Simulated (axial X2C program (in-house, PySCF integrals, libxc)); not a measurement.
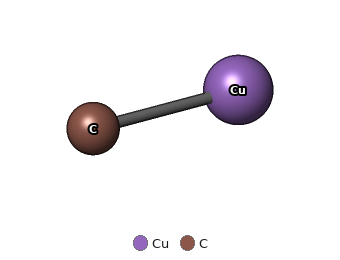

The molecule at the reference distance of 1.819 Å.

## CuC⁺: relativistic diatomic calculation

System: CuC⁺, single determinant with M_S = 0 and |Λ| = 0 (not the lowest found).
Method: PBE0, spin-free X2C-1e, Cu dyall-cv3z, C dyall-v3z (cores contracted) (axial X2C program (in-house, PySCF integrals, libxc)).

Input file:
```
{"zs": [29, 6], "q": 1, "bas": ["dyall-cv3z", "dyall-v3z"], "levels": ["PBE0", "HF", "PBE50"], "cc": true, "r0": 1.82, "thr": -2.0, "nmax": 90, "npts": 10, "nst": 2, "ntry": 6}
```

The line is the task of a batch: nuclear charges, charge, bases, the levels to run, a first guess of the distance and further settings. This report covers PBE0 without spin-orbit coupling. The log is that of the reference distance 1.819 Å.

Launched within a batch (the task file carries these settings):
```bash
python <driver script> task.json out
```

The program's output:
```
spin-free X2C-1e  PBE0
basis functions 147  fitting functions 841  grid points 5078
iter        total energy     max residual
   1      -1692.154164059     2.20e-02
   2      -1692.154511861     5.75e-04
   3      -1692.154512740     4.67e-04
   4      -1692.154513962     1.78e-04
   5      -1692.154514119     1.02e-04
   6      -1692.154514253     7.43e-06
   7      -1692.154514253     8.01e-07
converged
one-electron -2445.38388994  Coulomb 775.29444998  exact exchange -17.77200712  xc functional -54.91254749  nuclear repulsion 50.61948032
```

The points of the curve:

| R (Å) | E (hartree) | dipole (D; origin at the first atom, positive when the second is positive) | highest filled (eV) | lowest empty (eV) |
| --- | --- | --- | --- | --- |
| 1.583 | −1692.135313 | 0.17 | −14.31 | −11.22 |
| 1.655 | −1692.147477 | 0.35 | −14.32 | −11.17 |
| 1.710 | −1692.152339 | 0.51 | −14.31 | −11.13 |
| 1.764 | −1692.154466 | 0.69 | −14.29 | −11.11 |
| 1.819 | −1692.154514 | 0.87 | −14.27 | −11.08 |
| 1.883 | −1692.152627 | 1.09 | −14.23 | −11.06 |
| 1.946 | −1692.149266 | 1.32 | −14.17 | −11.03 |
| 2.028 | −1692.143548 | 1.60 | −14.09 | −11.00 |
| 2.128 | −1692.135451 | 1.94 | −13.98 | −10.96 |

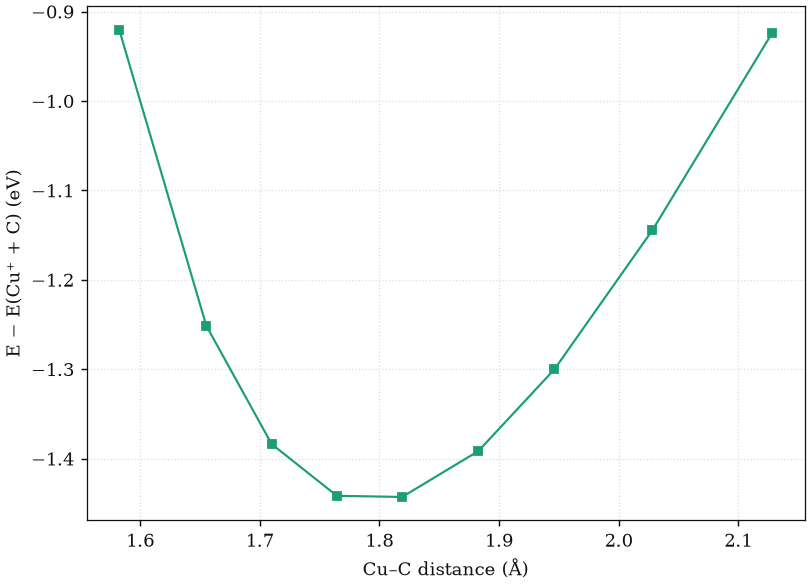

Energy at 9 bond lengths, for one set of occupations held fixed; the line joins the points. A polynomial of degree 6 through 9 points gives rₑ = 1.793 Å, ωₑ = 664.2 cm⁻¹, ωₑxₑ = 5.2 cm⁻¹ and Bₑ = 0.5206 cm⁻¹. The minimum lies 1.45 eV below Cu⁺ + C, each computed as one determinant at the same level.

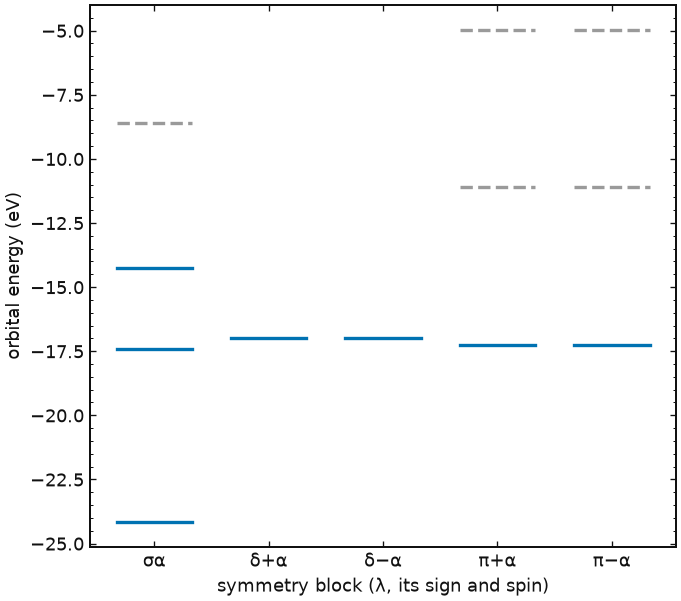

Orbital energies near the frontier at 1.82 Å, filled (solid) and empty (dashed); a label such as π−α means λ = −1 and α spin, and the β levels equal the α ones. The highest filled orbital (σα; 64 % C p, 19 % Cu s) lies at −14.27 eV, the lowest empty one (π−α; 81 % C p, 10 % Cu d) at −11.08 eV.

Results in brief:

- outcome: converged
- bond length rₑ: 1.793 Å
- ωₑ: 664.2 cm⁻¹
- energy at the minimum: −1692.15472 hartree
- depth below the fragments: 1.45 eV
- hardware: 1 thread of Arm Neoverse V1, 24 GiB of memory available, shared host
- wall time: 2.4 s
- peak memory: 0.84 GiB

Remarks:

Caveats: 9 of the 10 points asked for were kept.
